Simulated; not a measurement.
## CH4FOSn: geometry relaxation

- system: CH4FOSn, multiplicity 2
- method: B3LYP/def2-SVP, UKS, core potentials def2-SVP

Figures and captions count atoms from 1; the log counts them from 0 in places.

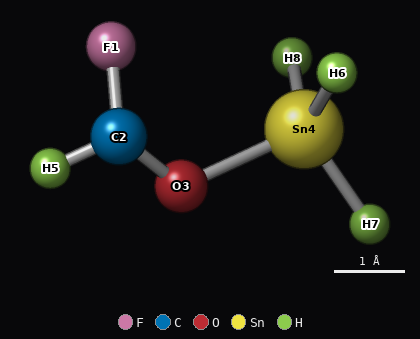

*The input geometry (ball-and-stick view, seen at a tilt; atoms are numbered from 1 in the order of the input). Sticks mark near contacts.*

Bond lengths as drawn: C–F 1.40 Å, C–H 1.10 Å, C–O 1.35 Å, H–Sn 1.70 Å and O–Sn 1.99 Å.

Input file:
```yaml
crystal:
  periodic: [false, false, false]
  atoms:
    - {symbol: F, position_ang: [-0.596800, 1.754200, 0.031500]}
    - {symbol: C, position_ang: [-1.291500, 0.566100, 0.277800]}
    - {symbol: O, position_ang: [-0.736000, -0.463400, -0.405000]}
    - {symbol: Sn, position_ang: [1.239300, -0.701500, -0.319700]}
    - {symbol: H, position_ang: [-2.319100, 0.724600, -0.066100]}
    - {symbol: H, position_ang: [1.690100, -0.390300, 1.294800]}
    - {symbol: H, position_ang: [1.407800, -2.333100, -0.765300]}
    - {symbol: H, position_ang: [1.953500, 0.363100, -1.434400]}
basis:
  gaussian: {orbitals: def2-SVP}
magnetization: {spin_polarized: true, initial_magnetization: 1}
hamiltonian: {xc: {name: B3LYP}}
relax: {}
```

Hardware: 1 thread of Arm Neoverse V2, 24 GiB of memory available, shared host.

Launch command:
```bash
dft run input.yaml --threads 1 --pin off --max-ram 3480MiB --events-out events.jsonl --progress --plain --runs-dir runs
```

What the program printed:
```
The last accepted step is kept in runs//last_step.txt (removed where the run ends without a failure and the disk answers)
Functional definition: B3LYP
  name "B3LYP"
  parameter a0 = 0.2
  parameter ax = 0.72
  parameter ac = 0.81
  exchange = (1 - a0 - ax)*slater_x + ax*b88_x + a0*exact_x
  correlation = (1 - ac)*vwn_rpa_c + ac*lyp_c
1031 factors; integrals over basis functions are off by at most 3.7e-4 eV
mean field evaluation 1: about -11689.0830 eV, gradient 3.1e1 eV
mean field evaluation 2: about -11679.4683 eV, gradient 5.9e1 eV
mean field evaluation 4: about -11692.5443 eV, gradient 3.4e0 eV
mean field evaluation 8: about -11692.6088 eV, gradient 4.9e-2 eV
mean field evaluation 16: about -11692.6088 eV, gradient 3.1e-5 eV
mean field -11692.60883526 eV, -429.6954491607 hartree, gradient 3.1e-5 eV, S^2 0.752332; 0 other end points of the search recorded, 0 dependent functions left out
the calculation of the forces begins
reference -11692.60908609 eV, -429.6954583789 hartree; 25, 24 occupied and 63, 64 virtual orbitals, 1031 factors
relax step   1: F+E_penalty+E_count = -11692.60883526 eV  Δ(F+E_penalty+E_count) = +0.000e0 eV  max|allowed force component| = 2.080e0 eV/Å  Δτ_max = 0.0000 Å  (29 SCF iters, accepted)
these checks for a lower state are left out or cut short: starts, cluster_reference, orbital_swaps, neighbouring_geometries, increment
1031 factors; integrals over basis functions are off by at most 3.7e-4 eV
mean field -11692.74065024 eV, -429.7002932722 hartree, gradient 1.3e-5 eV, S^2 0.752404; 0 other end points of the search recorded, 0 dependent functions left out
the calculation of the forces begins
reference -11692.74090144 eV, -429.7003025034 hartree; 25, 24 occupied and 63, 64 virtual orbitals, 1031 factors
relax step   2: F+E_penalty+E_count = -11692.74065024 eV  Δ(F+E_penalty+E_count) = -1.318e-1 eV  max|allowed force component| = 7.548e-1 eV/Å  Δτ_max = 0.0929 Å  (31 SCF iters, accepted)
these checks for a lower state are left out or cut short: starts, cluster_reference, orbital_swaps, neighbouring_geometries, increment
1031 factors; integrals over basis functions are off by at most 3.7e-4 eV
mean field -11692.75736100 eV, -429.7009073813 hartree, gradient 2.5e-5 eV, S^2 0.752380; 0 other end points of the search recorded, 0 dependent functions left out
the calculation of the forces begins
reference -11692.75761128 eV, -429.7009165786 hartree; 25, 24 occupied and 63, 64 virtual orbitals, 1031 factors
relax step   3: F+E_penalty+E_count = -11692.75736100 eV  Δ(F+E_penalty+E_count) = -1.671e-2 eV  max|allowed force component| = 3.366e-1 eV/Å  Δτ_max = 0.0392 Å  (32 SCF iters, accepted)
these checks for a lower state are left out or cut short: starts, cluster_reference, orbital_swaps, neighbouring_geometries, increment
1031 factors; integrals over basis functions are off by at most 3.6e-4 eV
mean field evaluation 32: about -11692.7179 eV, gradient 1.4e0 eV
mean field -11692.76230429 eV, -429.7010890437 hartree, gradient 2.5e-5 eV, S^2 0.752361; 0 other end points of the search recorded, 0 dependent functions left out
the calculation of the forces begins
reference -11692.76255434 eV, -429.7010982328 hartree; 25, 24 occupied and 63, 64 virtual orbitals, 1031 factors
relax step   4: F+E_penalty+E_count = -11692.76230429 eV  Δ(F+E_penalty+E_count) = -4.943e-3 eV  max|allowed force component| = 9.414e-2 eV/Å  Δτ_max = 0.0386 Å  (32 SCF iters, accepted)
these checks for a lower state are left out or cut short: starts, cluster_reference, orbital_swaps, neighbouring_geometries, increment
1031 factors; integrals over basis functions are off by at most 3.6e-4 eV
mean field -11692.76316501 eV, -429.7011206745 hartree, gradient 2.6e-5 eV, S^2 0.752372; 0 other end points of the search recorded, 0 dependent functions left out
the calculation of the forces begins
reference -11692.76341481 eV, -429.7011298546 hartree; 25, 24 occupied and 63, 64 virtual orbitals, 1031 factors
relax step   5: F+E_penalty+E_count = -11692.76316501 eV  Δ(F+E_penalty+E_count) = -8.607e-4 eV  max|allowed force component| = 6.235e-2 eV/Å  Δτ_max = 0.0238 Å  (33 SCF iters, accepted)
these checks for a lower state are left out or cut short: starts, cluster_reference, orbital_swaps, neighbouring_geometries, increment
1031 factors; integrals over basis functions are off by at most 3.5e-4 eV
mean field -11692.76400656 eV, -429.7011516008 hartree, gradient 1.3e-5 eV, S^2 0.752386; 0 other end points of the search recorded, 0 dependent functions left out
the calculation of the forces begins
reference -11692.76425575 eV, -429.7011607586 hartree; 25, 24 occupied and 63, 64 virtual orbitals, 1031 factors
relax step   6: F+E_penalty+E_count = -11692.76400656 eV  Δ(F+E_penalty+E_count) = -8.415e-4 eV  max|allowed force component| = 4.283e-2 eV/Å  Δτ_max = 0.0501 Å  (33 SCF iters, accepted)
these checks for a lower state are left out or cut short: starts, cluster_reference, orbital_swaps, neighbouring_geometries, increment
1031 factors; integrals over basis functions are off by at most 3.5e-4 eV
mean field -11692.76436093 eV, -429.7011646238 hartree, gradient 1.4e-5 eV, S^2 0.752400; 0 other end points of the search recorded, 0 dependent functions left out
the calculation of the forces begins
reference -11692.76460954 eV, -429.7011737603 hartree; 25, 24 occupied and 63, 64 virtual orbitals, 1031 factors
relax step   7: F+E_penalty+E_count = -11692.76436093 eV  Δ(F+E_penalty+E_count) = -3.544e-4 eV  max|allowed force component| = 4.225e-2 eV/Å  Δτ_max = 0.0387 Å  (33 SCF iters, accepted)
these checks for a lower state are left out or cut short: starts, cluster_reference, orbital_swaps, neighbouring_geometries, increment
1031 factors; integrals over basis functions are off by at most 3.5e-4 eV
mean field evaluation 64: about -11692.7644 eV, gradient 1.8e-4 eV
mean field -11692.76443828 eV, -429.7011674662 hartree, gradient 2.6e-5 eV, S^2 0.752404; 0 other end points of the search recorded, 0 dependent functions left out
the calculation of the forces begins
reference -11692.76468658 eV, -429.7011765914 hartree; 25, 24 occupied and 63, 64 virtual orbitals, 1031 factors
relax step   8: F+E_penalty+E_count = -11692.76443828 eV  Δ(F+E_penalty+E_count) = -7.735e-5 eV  max|allowed force component| = 2.634e-2 eV/Å  Δτ_max = 0.0144 Å  (33 SCF iters, accepted)
these checks for a lower state are left out or cut short: starts, cluster_reference, orbital_swaps, neighbouring_geometries, increment
1031 factors; integrals over basis functions are off by at most 3.5e-4 eV
mean field -11692.76447933 eV, -429.7011689748 hartree, gradient 2.6e-5 eV, S^2 0.752406; 0 other end points of the search recorded, 0 dependent functions left out
the calculation of the forces begins
reference -11692.76472761 eV, -429.7011780989 hartree; 25, 24 occupied and 63, 64 virtual orbitals, 1031 factors
relax step   9: F+E_penalty+E_count = -11692.76447933 eV  Δ(F+E_penalty+E_count) = -4.105e-5 eV  max|allowed force component| = 9.873e-3 eV/Å  Δτ_max = 0.0032 Å  (25 SCF iters, accepted)
```

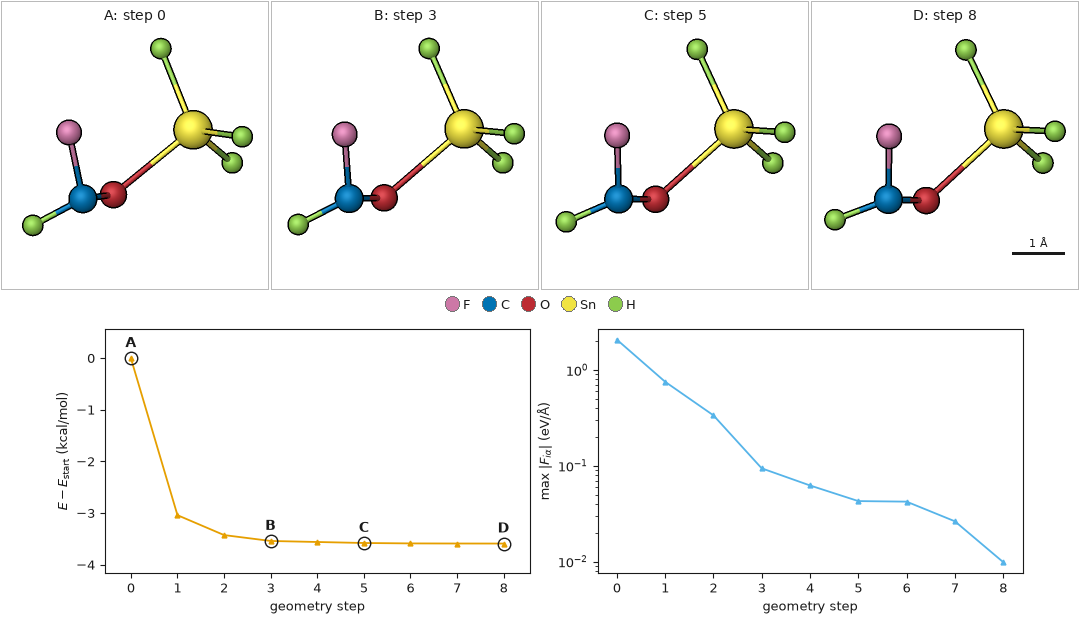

*Frames of the relaxation (ball-and-stick view, seen at a tilt) above the curves, on which the letters mark them (the first geometry is step 0 here and step 1 in the log).*

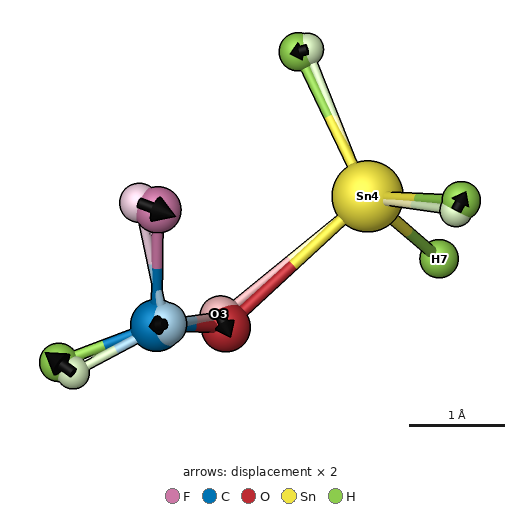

*Start (faint) and end (solid) with the displacements as black arrows, magnified 2 times (ball-and-stick view, seen at a tilt). The two geometries are laid on each other by the best rigid fit.*

Over 8 geometry steps the energy falls by 3.59 kcal/mol. Largest force component: 2.1 eV/Å at the start, 0.0099 eV/Å at the end. The largest move after the best rigid fit is that of F1, 0.22 Å. Largest moves by element: F 0.22 Å, H 0.20 Å, O 0.13 Å, C 0.11 Å, Sn 0.03 Å. Among the contacts that change: O3–Sn4 1.991 → 2.048 Å, C2–O3 1.354 → 1.325 Å, F1–C2 1.398 → 1.376 Å, C2–H5 1.095 → 1.104 Å. Among the angles that change: O3–C2–H5 109.7° → 116.2°, F1–C2–H5 106.7° → 111.0°, F1–C2–O3 110.7° → 113.5°. (Atoms are counted from 1 in the order of the input.)

```
1031 factors; integrals over basis functions are off by at most 3.5e-4 eV
mean field -11692.76447933 eV, -429.7011689748 hartree, gradient 2.6e-5 eV, S^2 0.752406; 1 other end points of the search recorded, 0 dependent functions left out
the calculation of the forces begins
reference -11692.76472761 eV, -429.7011780989 hartree; 25, 24 occupied and 63, 64 virtual orbitals, 1031 factors
Total energy: -11692.76472761 eV, -429.7011780989 hartree
Atom 0 at    -0.520186     1.653356     0.214481 Å, force     0.000957     0.004241     0.001065 eV/Å
Atom 1 at    -1.355373     0.560517     0.187082 Å, force    -0.008772    -0.005416    -0.008370 eV/Å
Atom 2 at    -0.782603    -0.530366    -0.300494 Å, force     0.000598     0.002560     0.001867 eV/Å
Atom 3 at     1.259298    -0.687960    -0.302681 Å, force    -0.005942    -0.001417     0.000528 eV/Å
Atom 4 at    -2.339992     0.824860    -0.236611 Å, force     0.009873    -0.001230     0.004970 eV/Å
Atom 5 at     1.801237    -0.354731     1.286970 Å, force     0.001892     0.001820    -0.000843 eV/Å
Atom 6 at     1.413300    -2.332377    -0.748262 Å, force     0.000656    -0.000438    -0.000838 eV/Å
Atom 7 at     1.871618     0.386401    -1.486884 Å, force     0.000739    -0.000119     0.001621 eV/Å
Dipole moment:     0.397576    -0.171082    -0.115277 e Å
```

Trajectory as extended XYZ (Å, eV, eV/Å), 9 frames, from step=1 to step=9:
```
8
Properties=species:S:1:pos:R:3:forces:R:3 step=1 energy=-11692.60884
F    -0.5968    1.7542    0.0315   -0.1484  -0.5243   0.5996
C    -1.2915    0.5661    0.2778    0.8484   0.0314  -2.0798
O    -0.7360   -0.4634   -0.4050   -1.2279   0.6366   0.9665
Sn    1.2393   -0.7015   -0.3197    0.9664  -0.1000   0.0903
H    -2.3191    0.7246   -0.0661   -0.5627  -0.0061   0.5000
H     1.6901   -0.3903    1.2948    0.0515   0.0183   0.1178
H     1.4078   -2.3331   -0.7653    0.0012  -0.1656  -0.0560
H     1.9535    0.3631   -1.4344    0.0716   0.1098  -0.1383
8
Properties=species:S:1:pos:R:3:forces:R:3 step=2 energy=-11692.74065
F    -0.5809    1.7542    0.0912   -0.4562  -0.6437   0.0370
C    -1.3354    0.5859    0.1984    0.7548  -0.1512  -0.4004
O    -0.7568   -0.4783   -0.3840   -0.4290   0.6674   0.3639
Sn    1.2713   -0.7048   -0.3082    0.1235   0.0095  -0.0227
H    -2.3957    0.7480   -0.0646    0.1170   0.0824  -0.0140
H     1.7504   -0.3900    1.3119   -0.0203  -0.0088  -0.0707
H     1.4205   -2.3537   -0.7687   -0.0308   0.0909   0.0347
H     1.9740    0.3583   -1.4624   -0.0589  -0.0466   0.0722
8
Properties=species:S:1:pos:R:3:forces:R:3 step=3 energy=-11692.75736
F    -0.5618    1.7245    0.1083   -0.2506  -0.3366   0.0166
C    -1.3291    0.5732    0.1940    0.3266   0.0105  -0.1597
O    -0.7617   -0.4873   -0.3776   -0.1530   0.2532   0.1544
Sn    1.2712   -0.6988   -0.3076    0.0162   0.0098  -0.0114
H    -2.3796    0.7589   -0.0893    0.0597   0.0639  -0.0042
H     1.7544   -0.3773    1.3045   -0.0004  -0.0028  -0.0071
H     1.4030   -2.3448   -0.7591    0.0117   0.0166   0.0026
H     1.9507    0.3712   -1.4596   -0.0102  -0.0146   0.0088
8
Properties=species:S:1:pos:R:3:forces:R:3 step=4 energy=-11692.76230
F    -0.5509    1.6997    0.1301   -0.0217  -0.0278   0.0156
C    -1.3326    0.5684    0.1943   -0.0371   0.0941  -0.0041
O    -0.7720   -0.4948   -0.3601    0.0622  -0.0923  -0.0184
Sn    1.2655   -0.6953   -0.3067   -0.0104   0.0067   0.0010
H    -2.3694    0.7810   -0.1193    0.0202   0.0139   0.0084
H     1.7577   -0.3706    1.3010    0.0020   0.0025   0.0021
H     1.4157   -2.3377   -0.7583   -0.0097  -0.0147   0.0014
H     1.9333    0.3691   -1.4675   -0.0056   0.0175  -0.0060
8
Properties=species:S:1:pos:R:3:forces:R:3 step=5 energy=-11692.76317
F    -0.5416    1.6874    0.1457    0.0186   0.0206   0.0086
C    -1.3340    0.5651    0.1920   -0.0624   0.0249  -0.0003
O    -0.7720   -0.5042   -0.3514    0.0258  -0.0463  -0.0069
Sn    1.2659   -0.6938   -0.3069   -0.0149   0.0016  -0.0010
H    -2.3623    0.7898   -0.1402    0.0156   0.0014   0.0026
H     1.7631   -0.3644    1.2983    0.0087  -0.0021   0.0004
H     1.4094   -2.3389   -0.7540    0.0080   0.0040  -0.0017
H     1.9188    0.3787   -1.4700    0.0005  -0.0041  -0.0018
8
Properties=species:S:1:pos:R:3:forces:R:3 step=6 energy=-11692.76401
F    -0.5344    1.6763    0.1785   -0.0067  -0.0209  -0.0062
C    -1.3451    0.5649    0.1886   -0.0184   0.0270   0.0231
O    -0.7737   -0.5150   -0.3241   -0.0397  -0.0133  -0.0141
Sn    1.2623   -0.6929   -0.3044    0.0428   0.0128   0.0084
H    -2.3548    0.8045   -0.1874    0.0184   0.0020  -0.0052
H     1.7841   -0.3623    1.2932    0.0033  -0.0024  -0.0046
H     1.4124   -2.3363   -0.7533   -0.0009  -0.0056  -0.0003
H     1.8963    0.3805   -1.4775    0.0010   0.0004  -0.0011
8
Properties=species:S:1:pos:R:3:forces:R:3 step=7 energy=-11692.76436
F    -0.5272    1.6617    0.2032   -0.0030  -0.0096  -0.0008
C    -1.3536    0.5621    0.1874   -0.0147  -0.0066  -0.0178
O    -0.7788   -0.5255   -0.3071   -0.0423   0.0300   0.0106
Sn    1.2603   -0.6888   -0.3026    0.0293  -0.0040   0.0005
H    -2.3469    0.8179   -0.2229    0.0372  -0.0111   0.0098
H     1.8017   -0.3589    1.2885   -0.0049   0.0023  -0.0035
H     1.4099   -2.3333   -0.7496    0.0024  -0.0002  -0.0012
H     1.8820    0.3846   -1.4831   -0.0040  -0.0009   0.0023
8
Properties=species:S:1:pos:R:3:forces:R:3 step=8 energy=-11692.76444
F    -0.5215    1.6554    0.2123   -0.0039  -0.0005   0.0022
C    -1.3552    0.5613    0.1875   -0.0044  -0.0093  -0.0218
O    -0.7815   -0.5294   -0.3006   -0.0179   0.0116   0.0061
Sn    1.2597   -0.6901   -0.3027   -0.0024   0.0128   0.0032
H    -2.3414    0.8241   -0.2348    0.0263  -0.0079   0.0109
H     1.8008   -0.3537    1.2868    0.0019  -0.0054  -0.0025
H     1.4137   -2.3342   -0.7502   -0.0008   0.0026   0.0026
H     1.8727    0.3864   -1.4848    0.0011  -0.0038  -0.0008
8
Properties=species:S:1:pos:R:3:forces:R:3 step=9 energy=-11692.76448
F    -0.5202    1.6534    0.2145    0.0010   0.0042   0.0011
C    -1.3554    0.5605    0.1871   -0.0088  -0.0054  -0.0084
O    -0.7826   -0.5304   -0.3005    0.0006   0.0026   0.0019
Sn    1.2593   -0.6880   -0.3027   -0.0059  -0.0014   0.0005
H    -2.3400    0.8249   -0.2366    0.0099  -0.0012   0.0050
H     1.8012   -0.3547    1.2870    0.0019   0.0018  -0.0008
H     1.4133   -2.3324   -0.7483    0.0007  -0.0004  -0.0008
H     1.8716    0.3864   -1.4869    0.0007  -0.0001   0.0016
```

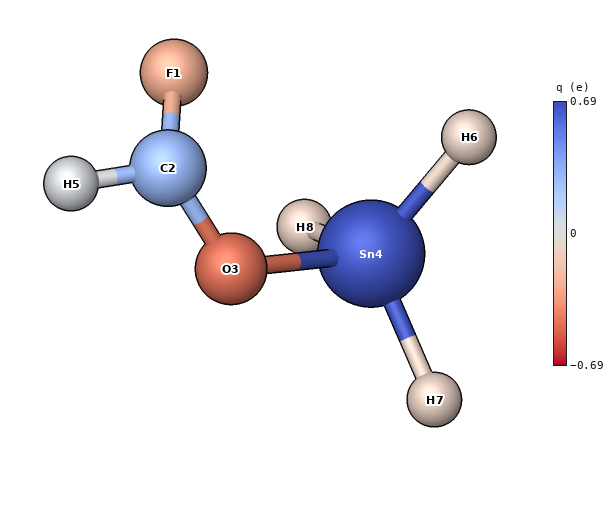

*Mulliken charges, as the colour of each atom (ball-and-stick view, seen at a tilt; atoms are numbered from 1 in the order of the input).*

By element: F −0.25, C +0.28, O −0.46, Sn +0.65 and H −0.08 to +0.02 e.

Key numbers:

- outcome: converged
- total energy: −429.701178 hartree
- basis functions: 88
- largest force: 0.013 eV/Å
- ⟨S²⟩: 0.752
- SCF solution under orbital rotations: stable
- dipole moment: 2.15 D
- wall time: 63 s
- peak memory: 0.25 GiB
